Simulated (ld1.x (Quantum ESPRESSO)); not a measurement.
# Pseudopotential generation for Cm

- system: curium (Cm, Z = 96), core [Xe] 4f14 5d10 6s2, reference valence 5f7 6p6 6d1 7s0 7p0 (an ion of charge +2), valence charge 16.
- method: PAW potential, PBEsol, scalar-relativistic, made with ld1.x (Quantum ESPRESSO) 7.5

**Log**
```
     Program LD1 v.7.5
     --------------------------- All-electron run ----------------------------

     Cm
     scalar relativistic calculation

     atomic number is 96.00
     dft =PBESOL   lsd =0 sic =0 latt =0  beta=0.20 tr2=1.0E-14
     Exchange-correlation= PBESOL
                           (   1   4  10   8   0   0   0)
     mesh =1295 r(mesh) = 100.54967 a.u. xmin = -7.00 dx = 0.01250
     1 Ry =  13.60569312 eV, c = 137.03599908

     n l     nl                  e(Ry)          e(Ha)          e(eV)
     1 0     1S 1( 2.00)     -9478.3007     -4739.1503   -128958.8500
     2 0     2S 1( 2.00)     -1802.6708      -901.3354    -24526.5850
     2 1     2P 1( 6.00)     -1472.5885      -736.2942    -20035.5869
     3 0     3S 1( 2.00)      -462.3062      -231.1531     -6289.9956
     3 1     3P 1( 6.00)      -371.7000      -185.8500     -5057.2363
     4 0     4S 1( 2.00)      -121.6588       -60.8294     -1655.2523
     4 1     4P 1( 6.00)       -92.1424       -46.0712     -1253.6619
     3 2     3D 1(10.00)      -298.6696      -149.3348     -4063.6070
     5 0     5S 1( 2.00)       -28.5309       -14.2654      -388.1826
     5 1     5P 1( 6.00)       -19.2032        -9.6016      -261.2730
     4 2     4D 1(10.00)       -64.3776       -32.1888      -875.9024
     6 0     6S 1( 2.00)        -5.1477        -2.5738       -70.0375
     5 2     5D 1(10.00)        -9.9124        -4.9562      -134.8644
     4 3     4F 1(14.00)       -35.5903       -17.7951      -484.2303
     6 1     6P 1( 6.00)        -2.9284        -1.4642       -39.8422
     5 3     5F 1( 7.00)        -1.5194        -0.7597       -20.6727
     6 2     6D 1( 1.00)        -1.0658        -0.5329       -14.5014
     7 0     7S 1( 0.00)        -1.1604        -0.5802       -15.7877
     7 1     7P 1( 0.00)        -0.7606        -0.3803       -10.3485

     final scf error:  2.3E-15 reached in  35 iterations

     Etot =  -62435.007173 Ry,  -31217.503586 Ha, -849471.547727 eV

     Ekin =   75002.952099 Ry,   37501.476049 Ha, 1020467.149573 eV
     Encl = -159399.260654 Ry,  -79699.630327 Ha,-2168737.424494 eV
     Eh   =   22965.959678 Ry,   11482.979839 Ha,  312467.799652 eV
     Exc  =   -1004.658295 Ry,    -502.329148 Ha,  -13669.072458 eV

     normalization and overlap integrals

     s(1S/1S) =  1.000000  <r> =   0.0128  <r2> =    0.0002  r(max) =   0.0075
     s(2S/2S) =  1.000000  <r> =   0.0536  <r2> =    0.0034  r(max) =   0.0450
     s(2P/2P) =  1.000000  <r> =   0.0507  <r2> =    0.0031  r(max) =   0.0392
     s(3S/3S) =  1.000000  <r> =   0.1386  <r2> =    0.0220  r(max) =   0.1285
     s(3P/3P) =  1.000000  <r> =   0.1439  <r2> =    0.0241  r(max) =   0.1318
     s(4S/4S) =  1.000000  <r> =   0.2987  <r2> =    0.1006  r(max) =   0.2860
     s(4P/4P) =  1.000000  <r> =   0.3239  <r2> =    0.1190  r(max) =   0.3082
     s(3D/3D) =  1.000000  <r> =   0.1312  <r2> =    0.0201  r(max) =   0.1079
     s(5S/5S) =  1.000000  <r> =   0.6126  <r2> =    0.4194  r(max) =   0.5831
     s(5P/5P) =  1.000000  <r> =   0.6923  <r2> =    0.5377  r(max) =   0.6526
     s(4D/4D) =  1.000000  <r> =   0.3352  <r2> =    0.1291  r(max) =   0.3082
     s(6S/6S) =  1.000000  <r> =   1.3425  <r2> =    2.0130  r(max) =   1.2345
     s(5D/5D) =  1.000000  <r> =   0.8045  <r2> =    0.7347  r(max) =   0.7303
     s(4F/4F) =  1.000000  <r> =   0.3275  <r2> =    0.1250  r(max) =   0.2653
     s(6P/6P) =  1.000000  <r> =   1.6699  <r2> =    3.1340  r(max) =   1.4891
     s(5F/5F) =  1.000000  <r> =   1.2162  <r2> =    1.8072  r(max) =   0.9145
     s(6D/6D) =  1.000000  <r> =   2.5908  <r2> =    7.7231  r(max) =   2.1131
     s(7S/7S) =  1.000000  <r> =   3.3025  <r2> =   12.1595  r(max) =   2.9614
     s(7P/7P) =  1.000000  <r> =   4.3169  <r2> =   20.7629  r(max) =   3.8987

     ------------------------ End of All-electron run ------------------------

     --------------------- Generating PAW atomic setup --------------------

      Generating local potential from pseudized AE potential:
      Matching radius rcloc =   2.4000

      Local pseudo, rcloc= 2.425 Estimated cut-off energy=     4.02 Ry

      Computing core charge for nlcc:

       r > 0.86 : true rho core
      Core charge pseudized with two Bessel functions
      Integrated core pseudo-charge :  32.36
      Wfc-us  7S rcutus= 2.961  Estimated cut-off energy=     5.06 Ry
      Wfc-us  7S rcutus= 2.961  Estimated cut-off energy=    11.39 Ry
      Wfc-us  6P rcutus= 2.425  Estimated cut-off energy=    14.44 Ry
      Wfc-us  7P rcutus= 2.425  Estimated cut-off energy=    26.24 Ry
      Wfc-us  6D rcutus= 3.273  Estimated cut-off energy=    10.96 Ry
      Wfc-us  6D rcutus= 3.273  Estimated cut-off energy=    13.03 Ry
      Wfc-us  5F rcutus= 1.364  Estimated cut-off energy=    84.52 Ry
      Wfc-us  5F rcutus= 1.364  Estimated cut-off energy=    87.27 Ry

     Required augmentation: BESSEL   radius:    0.900000
     Suggested rho cutoff for augmentation: 189.53 Ry

     Estimated PAW energy =-1121.193056 Ryd

     The PAW screened D coefficients
     0.74249     0.43129     0.00000     0.00000     0.00000     0.00000
     0.00000     0.00000
     0.43129     0.63760     0.00000     0.00000     0.00000     0.00000
     0.00000     0.00000
     0.00000     0.00000     0.64641     0.78101     0.00000     0.00000
     0.00000     0.00000
     0.00000     0.00000     0.78101     0.38062     0.00000     0.00000
     0.00000     0.00000
     0.00000     0.00000     0.00000     0.00000    -0.05091    -0.01862
     0.00000     0.00000
     0.00000     0.00000     0.00000     0.00000    -0.01862    -0.00210
     0.00000     0.00000
     0.00000     0.00000     0.00000     0.00000     0.00000     0.00000
    -6.19422    -3.72883
     0.00000     0.00000     0.00000     0.00000     0.00000     0.00000
    -3.72883    -2.25234

     The PAW descreened D coefficients (US)
    -0.12803    -0.00563     0.00000     0.00000     0.00000     0.00000
     0.00000     0.00000
    -0.00563     0.26468     0.00000     0.00000     0.00000     0.00000
     0.00000     0.00000
     0.00000     0.00000    -0.57577    -1.09046     0.00000     0.00000
     0.00000     0.00000
     0.00000     0.00000    -1.09046    -1.09007     0.00000     0.00000
     0.00000     0.00000
     0.00000     0.00000     0.00000     0.00000     1.22887     0.82002
     0.00000     0.00000
     0.00000     0.00000     0.00000     0.00000     0.82002     0.54411
     0.00000     0.00000
     0.00000     0.00000     0.00000     0.00000     0.00000     0.00000
    -4.53859    -2.65668
     0.00000     0.00000     0.00000     0.00000     0.00000     0.00000
    -2.65668    -1.55858

     ------------------- End of pseudopotential generation -------------------

     --------------------------- All-electron run ----------------------------

     Cm
     scalar relativistic calculation

     atomic number is 96.00
     dft = SLA  PW   PSX  PSC   lsd =0 sic =0 latt =0  beta=0.20 tr2=1.0E-14
     Exchange-correlation=  SLA  PW   PSX  PSC
                           (   1   4  10   8   0   0   0)
     mesh =1295 r(mesh) = 100.54967 a.u. xmin = -7.00 dx = 0.01250
     1 Ry =  13.60569312 eV, c = 137.03599908

     n l     nl                  e(Ry)          e(Ha)          e(eV)
     1 0     1S 1( 2.00)     -9478.3007     -4739.1503   -128958.8500
     2 0     2S 1( 2.00)     -1802.6708      -901.3354    -24526.5850
     2 1     2P 1( 6.00)     -1472.5885      -736.2942    -20035.5869
     3 0     3S 1( 2.00)      -462.3062      -231.1531     -6289.9956
     3 1     3P 1( 6.00)      -371.7000      -185.8500     -5057.2363
     4 0     4S 1( 2.00)      -121.6588       -60.8294     -1655.2523
     4 1     4P 1( 6.00)       -92.1424       -46.0712     -1253.6619
     3 2     3D 1(10.00)      -298.6696      -149.3348     -4063.6070
     5 0     5S 1( 2.00)       -28.5309       -14.2654      -388.1826
     5 1     5P 1( 6.00)       -19.2032        -9.6016      -261.2730
     4 2     4D 1(10.00)       -64.3776       -32.1888      -875.9024
     6 0     6S 1( 2.00)        -5.1477        -2.5738       -70.0375
     5 2     5D 1(10.00)        -9.9124        -4.9562      -134.8644
     4 3     4F 1(14.00)       -35.5903       -17.7951      -484.2303
     6 1     6P 1( 6.00)        -2.9284        -1.4642       -39.8422
     5 3     5F 1( 7.00)        -1.5194        -0.7597       -20.6727
     6 2     6D 1( 1.00)        -1.0658        -0.5329       -14.5014
     7 0     7S 1( 0.00)        -1.1604        -0.5802       -15.7877
     7 1     7P 1( 0.00)        -0.7606        -0.3803       -10.3485

     final scf error:  2.3E-15 reached in  35 iterations

     Etot =  -62435.007173 Ry,  -31217.503586 Ha, -849471.547727 eV

     Ekin =   75002.952099 Ry,   37501.476049 Ha, 1020467.149573 eV
     Encl = -159399.260654 Ry,  -79699.630327 Ha,-2168737.424494 eV
     Eh   =   22965.959678 Ry,   11482.979839 Ha,  312467.799652 eV
     Exc  =   -1004.658295 Ry,    -502.329148 Ha,  -13669.072458 eV

     normalization and overlap integrals

     s(1S/1S) =  1.000000  <r> =   0.0128  <r2> =    0.0002  r(max) =   0.0075
     s(2S/2S) =  1.000000  <r> =   0.0536  <r2> =    0.0034  r(max) =   0.0450
     s(2P/2P) =  1.000000  <r> =   0.0507  <r2> =    0.0031  r(max) =   0.0392
     s(3S/3S) =  1.000000  <r> =   0.1386  <r2> =    0.0220  r(max) =   0.1285
     s(3P/3P) =  1.000000  <r> =   0.1439  <r2> =    0.0241  r(max) =   0.1318
     s(4S/4S) =  1.000000  <r> =   0.2987  <r2> =    0.1006  r(max) =   0.2860
     s(4P/4P) =  1.000000  <r> =   0.3239  <r2> =    0.1190  r(max) =   0.3082
     s(3D/3D) =  1.000000  <r> =   0.1312  <r2> =    0.0201  r(max) =   0.1079
     s(5S/5S) =  1.000000  <r> =   0.6126  <r2> =    0.4194  r(max) =   0.5831
     s(5P/5P) =  1.000000  <r> =   0.6923  <r2> =    0.5377  r(max) =   0.6526
     s(4D/4D) =  1.000000  <r> =   0.3352  <r2> =    0.1291  r(max) =   0.3082
     s(6S/6S) =  1.000000  <r> =   1.3425  <r2> =    2.0130  r(max) =   1.2345
     s(5D/5D) =  1.000000  <r> =   0.8045  <r2> =    0.7347  r(max) =   0.7303
     s(4F/4F) =  1.000000  <r> =   0.3275  <r2> =    0.1250  r(max) =   0.2653
     s(6P/6P) =  1.000000  <r> =   1.6699  <r2> =    3.1340  r(max) =   1.4891
     s(5F/5F) =  1.000000  <r> =   1.2162  <r2> =    1.8072  r(max) =   0.9145
     s(6D/6D) =  1.000000  <r> =   2.5908  <r2> =    7.7231  r(max) =   2.1131
     s(7S/7S) =  1.000000  <r> =   3.3025  <r2> =   12.1595  r(max) =   2.9614
     s(7P/7P) =  1.000000  <r> =   4.3169  <r2> =   20.7629  r(max) =   3.8987

     ------------------------ End of All-electron run ------------------------

     Computing logarithmic derivative in   3.54991
     Computing logarithmic derivative in   3.54991
     Computing the partial wave expansion
     R is outside the sphere for l=    0 j= 0.00
     R is outside the sphere for l=    0 j= 0.00
     R is outside the sphere for l=    1 j= 0.00
     R is outside the sphere for l=    1 j= 0.00
     R is outside the sphere for l=    2 j= 0.00
     R is outside the sphere for l=    2 j= 0.00
     R is outside the sphere for l=    3 j= 0.00
     R is outside the sphere for l=    3 j= 0.00

     ---------------------- Testing the pseudopotential ----------------------

     Cm
     scalar relativistic calculation

     atomic number is 96.00   valence charge is 16.00
     dft = SLA  PW   PSX  PSC   lsd =0 sic =0 latt =0  beta=0.20 tr2=1.0E-14
     mesh =1295 r(mesh) = 100.54967 xmin = -7.00 dx = 0.01250

     n l     nl             e AE (Ry)        e PS (Ry)    De AE-PS (Ry)
     4 3     5F   1( 7.00)       -1.51942       -1.51942        0.00000
     2 1     6P   1( 6.00)       -2.92835       -2.92835        0.00000
     3 2     6D   1( 1.00)       -1.06583       -1.06583        0.00000
     1 0     7S   1( 0.00)       -1.16038       -1.16038        0.00000
     3 1     7P   1( 0.00)       -0.76060       -0.76060       -0.00000

     eps = 2.7E-16  iter =  6

     Etot =  -62435.007173 Ry,  -31217.503586 Ha, -849471.547727 eV
     Etotps = -1121.193058 Ry,    -560.596529 Ha,  -15254.608686 eV

     Ekin =     331.988576 Ry,     165.994288 Ha,    4516.934683 eV
     Encl =    -566.890584 Ry,    -283.445292 Ha,   -7712.939318 eV
     Ehrt =     118.367242 Ry,      59.183621 Ha,    1610.468368 eV
     Ecxc =   -1004.658292 Ry,    -502.329146 Ha,  -13669.072418 eV
     (Ecc =    -103.434997 Ry,     -51.717499 Ha,   -1407.304834 eV)

     ---------------------- End of pseudopotential test ----------------------
```

**Output of the test run (extracts)**
```
     ---------------------- Testing the pseudopotential ----------------------

     Cm
     scalar relativistic calculation

     atomic number is 96.00   valence charge is 16.00
     dft =SLA  PW   PSX  PSC   lsd =0 sic =0 latt =0  beta=0.20 tr2=1.0E-14
     mesh =1295 r(mesh) = 100.54967 xmin = -7.00 dx = 0.01250

     n l     nl             e AE (Ry)        e PS (Ry)    De AE-PS (Ry)
     4 3     5F   1( 7.00)       -1.51942       -1.51942        0.00000
     2 1     6P   1( 6.00)       -2.92835       -2.92835        0.00000
     3 2     6D   1( 1.00)       -1.06583       -1.06583        0.00000
     1 0     7S   1( 0.00)       -1.16038       -1.16038        0.00000
     3 1     7P   1( 0.00)       -0.76060       -0.76060       -0.00000

     eps = 4.7E-16  iter =  6

     Etot =  -62435.007172 Ry,  -31217.503586 Ha, -849471.547716 eV
     Etotps = -1121.193058 Ry,    -560.596529 Ha,  -15254.608685 eV

     Ekin =     331.988576 Ry,     165.994288 Ha,    4516.934691 eV
     Encl =    -566.890584 Ry,    -283.445292 Ha,   -7712.939325 eV
     Ehrt =     118.367242 Ry,      59.183621 Ha,    1610.468368 eV
     Ecxc =   -1004.658292 Ry,    -502.329146 Ha,  -13669.072418 eV
     (Ecc =    -103.434997 Ry,     -51.717499 Ha,   -1407.304834 eV)

     ---------------------- End of pseudopotential test ----------------------
```

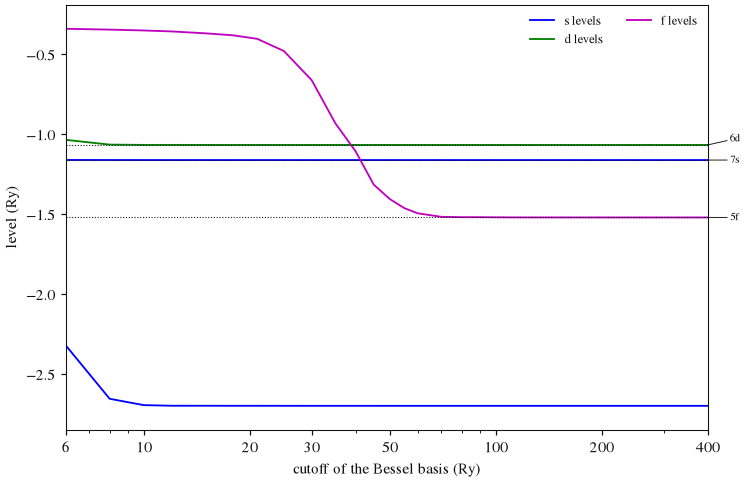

**Figure 1.** The pseudo-atom Hamiltonian at the reference potential is diagonalised in spherical Bessel functions (20 bohr box) up to the cutoff. Curves: the lowest levels of each channel that holds a bound state. Dotted lines: the all-electron valence levels.

- Ghost states: ghost state below the valence levels: s at -36.7 eV (p not tested). A ghost is a state of the pseudo-atom that lies below a valence level of its channel, or is bound in a channel without one, and matches no all-electron valence level; bound levels above the valence ones can be real empty states. In Ry: s -2.70.
- All-electron valence levels: 7s: -1.16 Ry; 6d: -1.07 Ry; 5f: -1.52 Ry.
- Onset of the ghost: the lowest s curve lies clearly below the lowest valence level of its channel already at the lowest cutoff, 6 Ry, and ends at -2.70 Ry. The potential isn't sound: its overlap operator has a negative eigenvalue, -0.12.

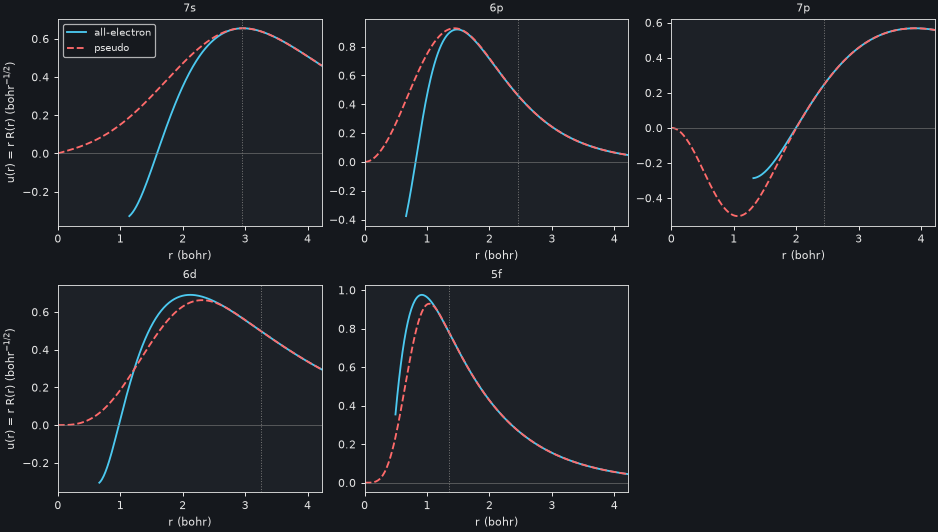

**Figure 2.** Pseudo-waves (dashed) against the all-electron radial functions (solid). Dotted lines mark the matching radii. The innermost oscillations of some all-electron curves aren't drawn. Pseudo-waves: 7s has no node; 6p has no node; 7p has a node at about 2.0 bohr; 6d has no node; 5f has no node. A node in 7p is allowed, since a lower shell of the same l is also in the valence.

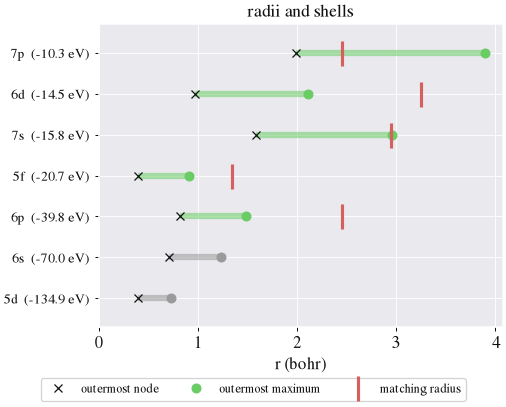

**Figure 3.** Outer shells of the all-electron reference atom: each bar runs from the outermost node (or the nucleus) to the outermost maximum of u(r); the tick is the radius chosen for the pseudo-wave. Shells without a tick have no pseudo-wave of their own. Levels, nodes and maxima are from ld1.x, scalar-relativistic.

- Radii against the shells: 6p: 2.45 bohr, outside the maximum; 5f: 1.35 bohr, outside the maximum; 7s: 2.95 bohr, between node and maximum; 6d: 3.25 bohr, outside the maximum; 7p: 2.45 bohr, between node and maximum.

**The input**
```
 &input
   title='Cm', zed=96., rel=1, dft='PBESOL', iswitch=3,
   config='[Rn] 5f7 6d1 7s0 7p0',
   nld=4, rlderiv=3.55, eminld=-5.0, emaxld=5.0, deld=0.02
 /
 &inputp
   pseudotype=3, lpaw=.true., tm=.true., lloc=-1, rcloc=2.40,
   nlcc=.true., new_core_ps=.true., rcore=0.85,
   which_augfun='BESSEL', rmatch_augfun=0.90,
   file_pseudopw='Cm.UPF', file_wfcaegen='ae.wfc', file_wfcncgen='nc.wfc', file_beta='beta', file_chi='chi', file_wfcusgen='us.wfc'
 /
8
7S  1  0   0.00   0.00  2.60  2.95  0.0
7S  1  0   0.00   2.80  2.60  2.95  0.0
6P  2  1   6.00   0.00  2.10  2.45  0.0
7P  3  1   0.00   0.00  2.10  2.45  0.0
6D  3  2   1.00   0.00  2.55  3.25  0.0
6D  3  2   0.00  -0.75  2.55  3.25  0.0
5F  4  3   7.00   0.00  1.30  1.35  0.0
5F  4  3   0.00  -0.90  1.30  1.35  0.0
 &test
   configts(1)='5f7 6p6 6d1 7s0 7p0'
 /
```

**Input of the test run**
```
 &input
   title='Cm', zed=96., rel=1, dft='PBESOL', iswitch=2,
   config='[Rn] 5f7 6d1 7s0 7p0'
 /
 &test
   file_pseudo='Cm.UPF', nconf=8,
   configts(1)='5f7 6p6 6d1 7s0 7p0',
   configts(2)='5f7 6p6 6d1 7s2 7p0',
   configts(3)='5f7 6p6 6d1 7s1 7p0',
   configts(4)='5f7 6p6 6d0 7s0 7p0',
   configts(5)='5f8 6p6 6d0 7s2 7p0',
   configts(6)='5f7 6p6 6d0 7s2 7p0',
   configts(7)='5f7 6p6 6d1 7s1.5 7p0',
   configts(8)='5f6 6p6 6d0 7s0 7p0'
 /
```

Command:
```bash
ld1.x < Cm.in > Cm.out
```

**Results in brief**

- outcome: generated, but the overlap operator is not positive, so unusable
- ghost test: ghost state below the valence levels: s at -36.7 eV (p not tested) (spherical-Bessel basis up to 400 Ry, 20 bohr box)
- configuration tests: test run stopped at test 1 of 7 (negative rho)
- lowest eigenvalue of the overlap operator S in a Bessel basis (separate test): -0.12 (p channel); it is negative, so in a basis up to 400 Ry S is not positive definite
- range over which the phases arctan(r u′/u) at the test radius agree within 0.05 rad (a looser test near the poles than one of phase shifts): s: from about -2.6 Ry upwards; p: up to about 3.1 Ry; d: up to about 0.9 Ry; f: up to about 3.3 Ry
- hardware: 1 CPU thread, shared host
- wall time: 2.3 s

**Notes**

The potential has a bound ghost state, so it can't be used as it stands. The p channel couldn't be tested for ghost states or cutoffs, since the overlap operator isn't positive definite there.
